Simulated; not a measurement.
```xyz
10
charge 0, multiplicity 1
C     1.4295    0.6287    0.3448
C     0.9160   -0.5531    0.7115
B    -0.5637   -0.9117    0.4747
Al   -1.8569    0.0472   -0.9148
H     2.4401    0.9374    0.6002
H     0.8374    1.3551   -0.2075
H     1.5699   -1.2191    1.2750
H    -1.0102   -1.8167    1.1345
H    -2.1523   -0.6090   -2.3394
H    -2.6126    1.4173   -0.5951
```

What structure does this define?

Formula C2H6AlB. The point group is C1. Coordination: 2 C trigonal planar; 1 B trigonal planar; 1 Al trigonal planar.

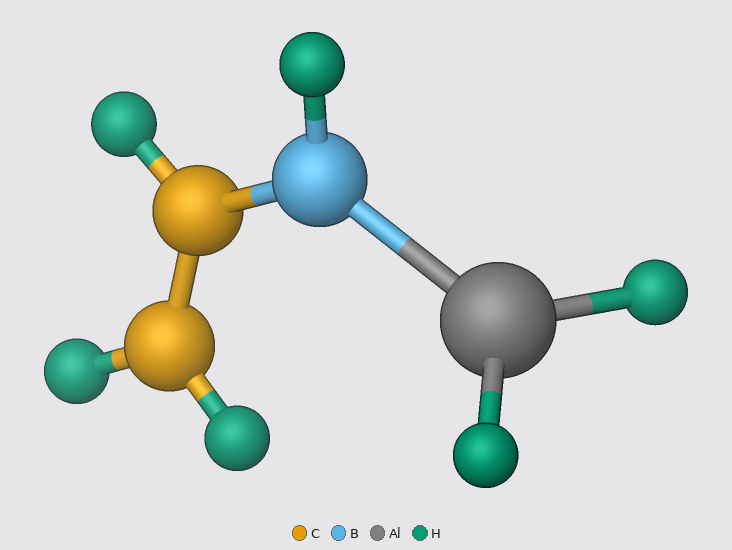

Figure made from data computed with an electronic-structure code.

Run time: the wB97M-V/def2-TZVPP run behind this (10 atoms in its input) took 9.5 s of wall time on 2 threads of Arm Neoverse V2. The host was shared, so the time is rough. The program was a development build.
